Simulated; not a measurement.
# The potential across Sr/Ni(111)

A slab of Sr/Ni(111) between vacuum on both sides (RPBE, 7 × 7 k-points in the plane). The curve is the electrostatic potential energy of an electron, averaged over planes parallel to the surface; zero is the Fermi level.

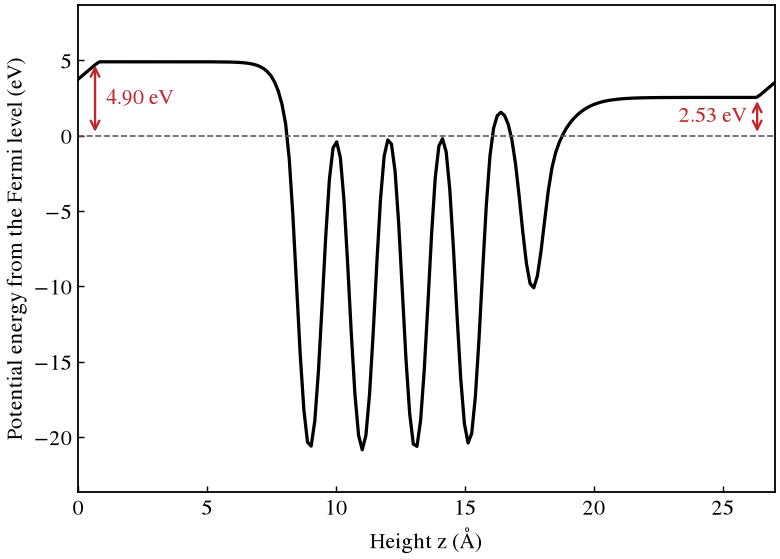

Away from the slab the potential is flat, and its height above the Fermi level is the work function: 2.53 eV on the upper face and 4.90 eV on the lower one. The difference of 2.37 eV is the step that the slab's dipole makes between its two sides. The kink at the cell's edge is the counter-step of the dipole correction. There is one Sr atom to 21.5 Å² of surface. Sr sits on the upper face alone, in fcc hollows; whether it would rather sit elsewhere isn't told here. The lower face is bare. Near the atoms the curve depends on how their cores are smoothed; only its flat parts count here. With so few layers the work function can still change by about a tenth of an eV as the slab grows.

Unless a measurement is named, the values are calculated.

Cost of the run (relaxation of atoms and DOS, RPBE, spin-polarised, SrNi16, 17 atoms, k-mesh 7×7×1, cutoff 420 eV): 3.3 min of wall time on 8 threads of Intel Xeon 6975P-C (Granite Rapids), shared host.
